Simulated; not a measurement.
Geometry relaxation of AgW (part 1 of 2)

- system: AgW (Pmma, 4 atoms in the cell)
- method: DFT PBE, scalar-relativistic, plane waves, PAW, no spin polarisation

The structure was built on a prototype by a generator; it need not be a known phase. It belongs to a series of runs on one base structure; here: AuCd (B19) type (Pmma, No. 51). Figures and captions count atoms from 1; the log counts them from 0 in places.

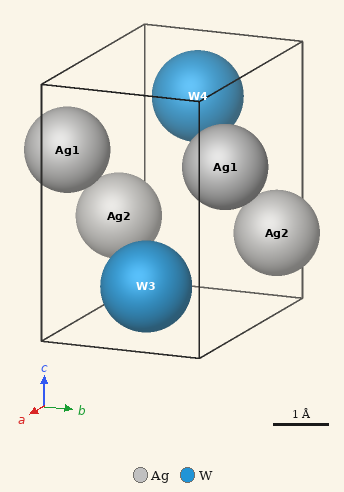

The structure as given in the input (spheres-only view of the cell of the calculation, seen slightly off an axis; atoms are numbered from 1 in the order of the input).

Input:
```yaml
crystal:
  lattice:
    - [4.7270967058, 0.0, 0.0]
    - [0.0, 3.1282257612, 0.0]
    - [0.0, 0.0, 4.8264054602]
  atoms:
    - { symbol: Ag, position: [0.75, 0.0, 0.687] }
    - { symbol: Ag, position: [0.25, 0.0, 0.313] }
    - { symbol: W, position: [0.75, 0.5, 0.188] }
    - { symbol: W, position: [0.25, 0.5, 0.812] }
basis:
  ecutwfc: 420
kpoints:
  mp_grid: { grid: [4, 6, 4] }
hamiltonian:
  xc: pbe
scf:
  occupations: { method: gaussian, width: 0.1 }
  lower_state_search: "off"
output:
  forces: true
  stress: true
  eigenvalues: true
relax:
  adjacent_minimum: "off"
  f_tol: 0.04
  max_steps: 70
  cell: { stress_tol: 0.4 }
```

Run as:
```bash
dft run input.yaml --threads 1 --pin off --max-ram 2560MiB --backend cpu --events-out ev --progress --plain --runs-dir out
```

Output:
```
Engine: dft, x86_64-unknown-linux-gnu
Pseudopotentials: kind: paw
Pseudopotential: Ag, paw, valence charge 19, recommended cutoff 420 eV (normal), Ag.paw
Pseudopotential: W, paw, valence charge 14, recommended cutoff 420 eV (normal), W.paw
Functional definition: PBE
  parameter kappa = 0.804
  parameter beta = 0.06672455060314922
  exchange = pbe_x(kappa = kappa, mu = beta*pi^2/3)
  correlation = pbe_c(beta = beta)
Crystal: 4 atoms, lattice volume = 71.370 Å³
Basis set: ecut = 420 eV, 1425 PW (Γ), exchange–correlation on 64×48×72 points (8 copies of the dense FFT grid, shifted against one another)
Bands: 40, of which v1, the nominal top of the filled ones, is band 33 counted from 1 (32 counted from 0)
Symmetry: 8 space group operations
Space group: Pmma (ITA 51), of the structure as read, at distance tolerance 4.1e-5 Å
k-points: 36 of 96
Non-local potential: Ag, projectors of the file, l = 0: 3, l = 1: 2, l = 2: 2, l = 3: 1
Non-local potential: W, projectors of the file, l = 0: 3, l = 1: 2, l = 2: 2, l = 3: 1
PAW form: soft (Blöchl's): semilocal exchange-correlation on the pseudo side does not see the compensation charge
PAW one-centre angular grid: Ag, 590 points (default); XC on 64 Gauss nodes
PAW one-centre angular grid: W, 590 points (default); XC on 64 Gauss nodes
Initial density: superposition of atomic densities (neutral atoms: chi_scale 0, normalization atom), corrected by the library's trained network
Initial wavefunctions: pseudopotential atomic-orbital guess
Functional: x = pbe(κ = 0.804, μ = 0.2195149727645171), c = pbe(β = 0.06672455060314922)
SCF iter   1: F=—  HF=-35946.849736 eV  |F-HF|=—  |Δ(HF+E_count)|=         —  Δρ=6.42e-3  dr2=2.68e-2  ethr=1.77e-3  ⟨swp⟩=4.6  Hψ=4443  notcnv=0
preconditioner: auto → Kerker (q_TF=auto, 2.693 Å⁻¹)  [metal: Δε(μ)=0.012 eV  Ē_g=6.097 eV  σ=0.100 eV  W_gap=0.07  n_scr=22 (ndim 8)  ℏωp=25.6 eV  f_vac=0.000  D(μ)=2.08/eV (n_scr^D=10)]
SCF iter   2: F=—  HF=-35946.849661 eV  |F-HF|=—  |Δ(HF+E_count)|=   7.48e-5  Δρ=3.75e-3  dr2=9.62e-3  ethr=4.07e-5  ⟨swp⟩=1.9  Hψ=1840  notcnv=0
SCF iter   3: F=—  HF=-35946.848518 eV  |F-HF|=—  |Δ(HF+E_count)|=   1.14e-3  Δρ=5.51e-4  dr2=2.79e-4  ethr=1.46e-5  ⟨swp⟩=2.0  Hψ=1842  notcnv=0
SCF iter   4: F=—  HF=-35946.848472 eV  |F-HF|=—  |Δ(HF+E_count)|=   4.67e-5  Δρ=1.83e-4  dr2=1.67e-5  ethr=4.22e-7  ⟨swp⟩=2.1  Hψ=1967  notcnv=0
SCF iter   5: F=—  HF=-35946.848422 eV  |F-HF|=—  |Δ(HF+E_count)|=   4.96e-5  Δρ=3.57e-5  dr2=9.86e-7  ethr=2.54e-8  ⟨swp⟩=2.3  Hψ=2134  notcnv=0
SCF iter   6: F=-35946.848422 eV  HF=-35946.848422 eV  |F-HF|=2.04e-8  |Δ(HF+E_count)|=   9.21e-8  Δρ=8.43e-6  dr2=5.30e-8  ethr=1.52e-10  ⟨swp⟩=8.5  Hψ=5885  notcnv=0
SCF 1 converged in 6 iterations: F = -35946.848422 eV  dr2 = 5.30e-8
  greatest PAW one-centre occupation: 1.001 electrons in one spin orbital (limit 2), on the Ag atom at site 1 (counted from 0), in its partial waves of l = 0
relax step   1: F+E_penalty+E_count = -35946.84842196 eV  Δ(F+E_penalty+E_count) = +0.000e0 eV  max|allowed force component| = 1.634e0 eV/Å  Δτ_max = 0.0000 Å  P = -12.980 GPa  Ω = 71.370 Å³  (6 SCF iters, dr2 threshold 1.00e-7 eV, accepted)
Crystal: 4 atoms, lattice volume = 64.606 Å³
Basis set: ecut = 420 eV, 1241 PW (Γ), exchange–correlation on 64×48×72 points (8 copies of the dense FFT grid, shifted against one another)
Initial density: handed on by an earlier stage of this run
Initial wavefunctions: those handed on with the density
iter 1 solved again at ethr=6.68e-4 eV; its pass at ethr=3.10e-3 eV (dr2=4.41e-1 eV) is discarded
SCF iter   1: F=—  HF=-35947.553073 eV  |F-HF|=—  |Δ(HF+E_count)|=         —  Δρ=2.41e-2  dr2=4.42e-1  ethr=6.68e-4  ⟨swp⟩=1.1  Hψ=6219  notcnv=0
preconditioner: auto → Kerker (q_TF=auto, 2.738 Å⁻¹)  [metal: Δε(μ)=0.027 eV  Ē_g=6.741 eV  σ=0.100 eV  W_gap=0.15  n_scr=20 (ndim 8)  ℏωp=26.9 eV  f_vac=0.000  D(μ)=3.63/eV (n_scr^D=38)]
SCF iter   2: F=—  HF=-35947.497663 eV  |F-HF|=—  |Δ(HF+E_count)|=   5.54e-2  Δρ=1.29e-2  dr2=1.36e-1  ethr=6.68e-4  ⟨swp⟩=1.9  Hψ=1566  notcnv=0
SCF iter   3: F=—  HF=-35947.473376 eV  |F-HF|=—  |Δ(HF+E_count)|=   2.43e-2  Δρ=2.40e-3  dr2=6.99e-3  ethr=2.06e-4  ⟨swp⟩=2.1  Hψ=1864  notcnv=0  defer=1
SCF iter   4: F=—  HF=-35947.472295 eV  |F-HF|=—  |Δ(HF+E_count)|=   1.08e-3  Δρ=7.28e-4  dr2=2.92e-4  ethr=1.06e-5  ⟨swp⟩=1.8  Hψ=1979  notcnv=0  defer=1
SCF iter   5: F=—  HF=-35947.472239 eV  |F-HF|=—  |Δ(HF+E_count)|=   5.51e-5  Δρ=1.60e-4  dr2=2.17e-5  ethr=4.42e-7  ⟨swp⟩=2.0  Hψ=1972  notcnv=0  defer=1
SCF iter   6: F=—  HF=-35947.472237 eV  |F-HF|=—  |Δ(HF+E_count)|=   1.98e-6  Δρ=3.51e-5  dr2=1.23e-6  ethr=3.29e-8  ⟨swp⟩=2.1  Hψ=1873  notcnv=0  defer=1
SCF iter   7: F=-35947.472237 eV  HF=-35947.472237 eV  |F-HF|=3.58e-8  |Δ(HF+E_count)|=   1.13e-7  Δρ=1.19e-5  dr2=8.34e-8  ethr=6.06e-10  ⟨swp⟩=8.6  Hψ=5687  notcnv=0
SCF 2 converged in 7 iterations: F = -35947.472237 eV  dr2 = 8.34e-8
relax step   2: F+E_penalty+E_count = -35947.47223733 eV  Δ(F+E_penalty+E_count) = -6.238e-1 eV  max|allowed force component| = 1.236e0 eV/Å  Δτ_max = 0.1666 Å  P = +7.005 GPa  Ω = 64.606 Å³  energy of the carried Pulay correction = +2.513e-3 eV  (7 SCF iters, dr2 threshold 4.00e-7 eV, accepted)
Crystal: 4 atoms, lattice volume = 65.159 Å³
Basis set: ecut = 420 eV, 1279 PW (Γ), exchange–correlation on 64×48×72 points (8 copies of the dense FFT grid, shifted against one another)
iter 1 solved again at ethr=1.74e-4 eV; its pass at ethr=3.10e-3 eV (dr2=1.15e-1 eV) is discarded
SCF iter   1: F=—  HF=-35948.006160 eV  |F-HF|=—  |Δ(HF+E_count)|=         —  Δρ=1.25e-2  dr2=1.14e-1  ethr=1.74e-4  ⟨swp⟩=1.1  Hψ=6989  notcnv=0
preconditioner: auto → Kerker (q_TF=auto, 2.734 Å⁻¹)  [metal: Δε(μ)=0.066 eV  Ē_g=7.010 eV  σ=0.100 eV  W_gap=0.34  n_scr=22 (ndim 8)  ℏωp=26.8 eV  f_vac=0.000  D(μ)=2.29/eV (n_scr^D=10)]
SCF iter   2: F=—  HF=-35947.994502 eV  |F-HF|=—  |Δ(HF+E_count)|=   1.17e-2  Δρ=7.20e-3  dr2=4.47e-2  ethr=1.73e-4  ⟨swp⟩=1.0  Hψ=1440  notcnv=0
SCF iter   3: F=—  HF=-35947.986755 eV  |F-HF|=—  |Δ(HF+E_count)|=   7.75e-3  Δρ=1.20e-3  dr2=2.66e-3  ethr=6.77e-5  ⟨swp⟩=2.0  Hψ=1732  notcnv=0
SCF iter   4: F=—  HF=-35947.986246 eV  |F-HF|=—  |Δ(HF+E_count)|=   5.08e-4  Δρ=4.91e-4  dr2=2.55e-4  ethr=4.04e-6  ⟨swp⟩=2.0  Hψ=1780  notcnv=0
SCF iter   5: F=—  HF=-35947.986163 eV  |F-HF|=—  |Δ(HF+E_count)|=   8.35e-5  Δρ=1.11e-4  dr2=8.87e-6  ethr=3.86e-7  ⟨swp⟩=2.0  Hψ=2058  notcnv=0
SCF iter   6: F=-35947.986162 eV  HF=-35947.986162 eV  |F-HF|=8.08e-8  |Δ(HF+E_count)|=   1.28e-6  Δρ=2.07e-5  dr2=2.93e-7  ethr=6.06e-10  ⟨swp⟩=4.9  Hψ=6579  notcnv=0
SCF 3 converged in 6 iterations: F = -35947.986162 eV  dr2 = 2.93e-7
relax step   3: F+E_penalty+E_count = -35947.98616158 eV  Δ(F+E_penalty+E_count) = -5.139e-1 eV  max|allowed force component| = 5.857e-1 eV/Å  Δτ_max = 0.0953 Å  P = +3.241 GPa  Ω = 65.159 Å³  energy of the carried Pulay correction = +2.299e-3 eV  (6 SCF iters, dr2 threshold 4.00e-7 eV, accepted)
Crystal: 4 atoms, lattice volume = 65.306 Å³
iter 1 solved again at ethr=2.71e-4 eV; its pass at ethr=3.10e-3 eV (dr2=1.79e-1 eV) is discarded
SCF iter   1: F=—  HF=-35948.138602 eV  |F-HF|=—  |Δ(HF+E_count)|=         —  Δρ=1.66e-2  dr2=1.78e-1  ethr=2.71e-4  ⟨swp⟩=1.1  Hψ=6987  notcnv=0
preconditioner: auto → Kerker (q_TF=auto, 2.733 Å⁻¹)  [metal: Δε(μ)=0.064 eV  Ē_g=7.058 eV  σ=0.100 eV  W_gap=0.32  n_scr=22 (ndim 8)  ℏωp=26.8 eV  f_vac=0.000  D(μ)=2.52/eV (n_scr^D=16)]
SCF iter   2: F=—  HF=-35948.120983 eV  |F-HF|=—  |Δ(HF+E_count)|=   1.76e-2  Δρ=9.31e-3  dr2=6.59e-2  ethr=2.70e-4  ⟨swp⟩=1.0  Hψ=1440  notcnv=0
SCF iter   3: F=—  HF=-35948.111024 eV  |F-HF|=—  |Δ(HF+E_count)|=   9.96e-3  Δρ=1.69e-3  dr2=5.03e-3  ethr=9.98e-5  ⟨swp⟩=2.0  Hψ=1649  notcnv=0
SCF iter   4: F=—  HF=-35948.110202 eV  |F-HF|=—  |Δ(HF+E_count)|=   8.23e-4  Δρ=6.28e-4  dr2=4.34e-4  ethr=7.62e-6  ⟨swp⟩=1.8  Hψ=1727  notcnv=0
SCF iter   5: F=—  HF=-35948.110097 eV  |F-HF|=—  |Δ(HF+E_count)|=   1.05e-4  Δρ=1.48e-4  dr2=1.71e-5  ethr=6.57e-7  ⟨swp⟩=2.0  Hψ=2039  notcnv=0
SCF iter   6: F=—  HF=-35948.110091 eV  |F-HF|=—  |Δ(HF+E_count)|=   6.29e-6  Δρ=2.76e-5  dr2=5.55e-7  ethr=2.59e-8  ⟨swp⟩=2.2  Hψ=2053  notcnv=0
SCF iter   7: F=-35948.110090 eV  HF=-35948.110090 eV  |F-HF|=9.38e-9  |Δ(HF+E_count)|=   2.29e-8  Δρ=7.85e-6  dr2=3.67e-8  ethr=6.06e-10  ⟨swp⟩=6.1  Hψ=5362  notcnv=0
SCF 4 converged in 7 iterations: F = -35948.110090 eV  dr2 = 3.67e-8
relax step   4: F+E_penalty+E_count = -35948.11009048 eV  Δ(F+E_penalty+E_count) = -1.239e-1 eV  max|allowed force component| = 3.975e-1 eV/Å  Δτ_max = 0.1133 Å  P = +4.655 GPa  Ω = 65.306 Å³  energy of the carried Pulay correction = +2.242e-3 eV  (7 SCF iters, dr2 threshold 4.00e-7 eV, accepted)
Crystal: 4 atoms, lattice volume = 67.450 Å³
Basis set: ecut = 420 eV, 1307 PW (Γ), exchange–correlation on 64×48×72 points (8 copies of the dense FFT grid, shifted against one another)
iter 1 solved again at ethr=4.89e-5 eV; its pass at ethr=3.10e-3 eV (dr2=3.23e-2 eV) is discarded
SCF iter   1: F=—  HF=-35948.144609 eV  |F-HF|=—  |Δ(HF+E_count)|=         —  Δρ=6.86e-3  dr2=3.21e-2  ethr=4.89e-5  ⟨swp⟩=1.0  Hψ=6160  notcnv=0
preconditioner: auto → Kerker (q_TF=auto, 2.718 Å⁻¹)  [metal: Δε(μ)=0.035 eV  Ē_g=6.777 eV  σ=0.100 eV  W_gap=0.19  n_scr=22 (ndim 8)  ℏωp=26.4 eV  f_vac=0.000  D(μ)=2.27/eV (n_scr^D=12)]
SCF iter   2: F=—  HF=-35948.140970 eV  |F-HF|=—  |Δ(HF+E_count)|=   3.64e-3  Δρ=3.79e-3  dr2=1.00e-2  ethr=4.86e-5  ⟨swp⟩=1.0  Hψ=1440  notcnv=0
SCF iter   3: F=—  HF=-35948.139390 eV  |F-HF|=—  |Δ(HF+E_count)|=   1.58e-3  Δρ=6.53e-4  dr2=4.54e-4  ethr=1.52e-5  ⟨swp⟩=2.0  Hψ=1600  notcnv=0
SCF iter   4: F=—  HF=-35948.139345 eV  |F-HF|=—  |Δ(HF+E_count)|=   4.48e-5  Δρ=2.08e-4  dr2=2.33e-5  ethr=6.88e-7  ⟨swp⟩=2.1  Hψ=2003  notcnv=0
SCF iter   5: F=—  HF=-35948.139297 eV  |F-HF|=—  |Δ(HF+E_count)|=   4.81e-5  Δρ=4.36e-5  dr2=1.72e-6  ethr=3.53e-8  ⟨swp⟩=2.1  Hψ=2163  notcnv=0
SCF iter   6: F=-35948.139297 eV  HF=-35948.139297 eV  |F-HF|=4.22e-8  |Δ(HF+E_count)|=   1.64e-7  Δρ=9.19e-6  dr2=8.40e-8  ethr=6.06e-10  ⟨swp⟩=5.5  Hψ=5403  notcnv=0
SCF 5 converged in 6 iterations: F = -35948.139297 eV  dr2 = 8.40e-8
relax step   5: F+E_penalty+E_count = -35948.13929698 eV  Δ(F+E_penalty+E_count) = -2.921e-2 eV  max|allowed force component| = 5.906e-2 eV/Å  Δτ_max = 0.0330 Å  P = -2.279 GPa  Ω = 67.450 Å³  energy of the carried Pulay correction = +1.427e-3 eV  (6 SCF iters, dr2 threshold 4.00e-7 eV, accepted)
Crystal: 4 atoms, lattice volume = 66.573 Å³
iter 1 solved again at ethr=1.56e-5 eV; its pass at ethr=3.10e-3 eV (dr2=1.03e-2 eV) is discarded
SCF iter   1: F=—  HF=-35948.152395 eV  |F-HF|=—  |Δ(HF+E_count)|=         —  Δρ=2.79e-3  dr2=9.66e-3  ethr=1.56e-5  ⟨swp⟩=1.2  Hψ=5924  notcnv=0
preconditioner: auto → Kerker (q_TF=auto, 2.724 Å⁻¹)  [metal: Δε(μ)=0.047 eV  Ē_g=6.770 eV  σ=0.100 eV  W_gap=0.25  n_scr=22 (ndim 8)  ℏωp=26.5 eV  f_vac=0.000  D(μ)=2.26/eV (n_scr^D=12)]
SCF iter   2: F=—  HF=-35948.151135 eV  |F-HF|=—  |Δ(HF+E_count)|=   1.26e-3  Δρ=1.27e-3  dr2=2.64e-3  ethr=1.46e-5  ⟨swp⟩=1.0  Hψ=1440  notcnv=0
SCF iter   3: F=—  HF=-35948.150658 eV  |F-HF|=—  |Δ(HF+E_count)|=   4.77e-4  Δρ=3.51e-4  dr2=2.70e-4  ethr=4.00e-6  ⟨swp⟩=1.6  Hψ=1480  notcnv=0
SCF iter   4: F=—  HF=-35948.150578 eV  |F-HF|=—  |Δ(HF+E_count)|=   8.05e-5  Δρ=1.09e-4  dr2=9.93e-6  ethr=4.09e-7  ⟨swp⟩=2.0  Hψ=1804  notcnv=0
SCF iter   5: F=—  HF=-35948.150575 eV  |F-HF|=—  |Δ(HF+E_count)|=   2.72e-6  Δρ=2.71e-5  dr2=8.22e-7  ethr=1.51e-8  ⟨swp⟩=2.0  Hψ=2045  notcnv=0
SCF iter   6: F=-35948.150575 eV  HF=-35948.150575 eV  |F-HF|=8.15e-9  |Δ(HF+E_count)|=   1.29e-7  Δρ=4.77e-6  dr2=1.97e-8  ethr=6.06e-10  ⟨swp⟩=5.2  Hψ=5108  notcnv=0
SCF 6 converged in 6 iterations: F = -35948.150575 eV  dr2 = 1.97e-8
relax step   6: F+E_penalty+E_count = -35948.15057517 eV  Δ(F+E_penalty+E_count) = -1.128e-2 eV  max|allowed force component| = 1.317e-2 eV/Å  Δτ_max = 0.0047 Å  P = -0.108 GPa  Ω = 66.573 Å³  energy of the carried Pulay correction = +1.757e-3 eV  (6 SCF iters, dr2 threshold 4.00e-7 eV, accepted)
Basis set: ecut = 420 eV, 1307 PW (Γ), exchange–correlation on 64×40×72 points (8 copies of the dense FFT grid, shifted against one another)
Initial wavefunctions: pseudopotential atomic-orbital guess (no wavefunctions were taken with the density)
iter 1 solved again at ethr=5.08e-8 eV; its pass at ethr=3.10e-3 eV (dr2=3.35e-5 eV) is discarded
SCF iter   1: F=—  HF=-35948.149712 eV  |F-HF|=—  |Δ(HF+E_count)|=         —  Δρ=3.92e-4  dr2=8.69e-6  ethr=5.08e-8  ⟨swp⟩=3.2  Hψ=8093  notcnv=0
preconditioner: auto → Kerker (q_TF=auto, 2.724 Å⁻¹)  [metal: Δε(μ)=0.052 eV  Ē_g=6.805 eV  σ=0.100 eV  W_gap=0.27  n_scr=22 (ndim 8)  ℏωp=26.5 eV  f_vac=0.000  D(μ)=2.24/eV (n_scr^D=12)]
SCF iter   2: F=—  HF=-35948.149780 eV  |F-HF|=—  |Δ(HF+E_count)|=   6.84e-5  Δρ=2.02e-4  dr2=2.34e-6  ethr=1.32e-8  ⟨swp⟩=2.4  Hψ=2575  notcnv=0
SCF iter   3: F=—  HF=-35948.149800 eV  |F-HF|=—  |Δ(HF+E_count)|=   2.00e-5  Δρ=1.99e-5  dr2=4.31e-8  ethr=3.54e-9  ⟨swp⟩=2.5  Hψ=2400  notcnv=0
SCF iter   4: F=—  HF=-35948.149800 eV  |F-HF|=—  |Δ(HF+E_count)|=   1.79e-7  Δρ=3.03e-6  dr2=6.44e-9  ethr=6.53e-11  ⟨swp⟩=2.0  Hψ=2376  notcnv=0
iter 5 did not close the SCF: its close was put off for the readings that it lacked (scf_convergence_deferred on its scf_iter line)
SCF iter   5: F=-35948.149800 eV  HF=-35948.149800 eV  |F-HF|=4.00e-10  |Δ(HF+E_count)|=   1.11e-9  Δρ=5.17e-7  dr2=5.33e-10  ethr=9.76e-12  ⟨swp⟩=2.3  Hψ=2023  notcnv=0
SCF iter   6: F=-35948.149800 eV  HF=-35948.149800 eV  |F-HF|=2.91e-11  |Δ(HF+E_count)|=  1.24e-10  Δρ=1.63e-7  dr2=3.17e-11  ethr=1.00e-12  ⟨swp⟩=2.4  Hψ=4627  notcnv=0
SCF 7 converged in 6 iterations: F = -35948.149800 eV  dr2 = 3.17e-11
relax step   7: F+E_penalty+E_count = -35948.14980013 eV  Δ(F+E_penalty+E_count) = +7.750e-4 eV  max|allowed force component| = 1.312e-2 eV/Å  Δτ_max = 0.0000 Å  P = -0.107 GPa  Ω = 66.573 Å³  stress off target by 2.84e-1 GPa  SCF on the basis re-selected at this cell (its energy is not comparable with the rows above)  (6 SCF iters)
```

Run time: the PBE cell relaxation behind this (4 atoms in its input) took 32 s of wall time on one thread of Intel Xeon Platinum 8488C (Sapphire Rapids), with a peak memory of 0.43 GiB. The host was shared with other jobs. The program was a development build.
